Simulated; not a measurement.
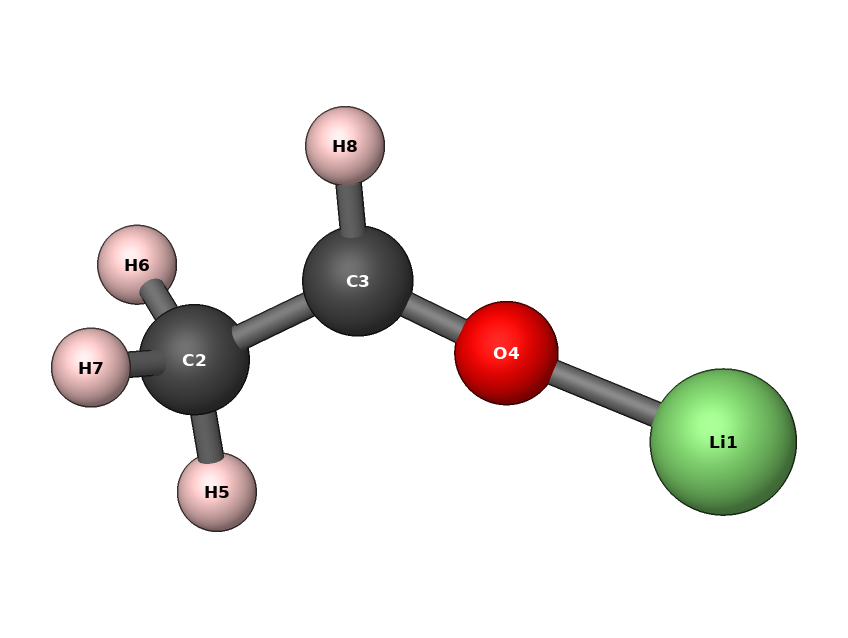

The questions are on Mulliken charges. State: charge +1, singlet. The geometry was computed by an optimisation with PBE-D4/def2-SVP. No frequency run is at hand to confirm it as a minimum. Method: RKS PBE-D4/def2-SVP.

**Which atom carries the highest charge (most positive or least negative)?**

Li1 (0.83 e).

**And the lowest?**

O4 (−0.34 e).

Give the Mulliken charges atom by atom.

```csv
atom,value (e)
Li1,0.83
C2,−0.06
C3,0.15
O4,−0.34
H5,0.09
H6,0.12
H7,0.12
H8,0.09
```

Mulliken values depend strongly on the basis set and can even reverse the polarity of a bond.

Run time: the run behind this (8 atoms in its input) took 7 s of wall time on 2 threads (processor not recorded). The program was a development build.
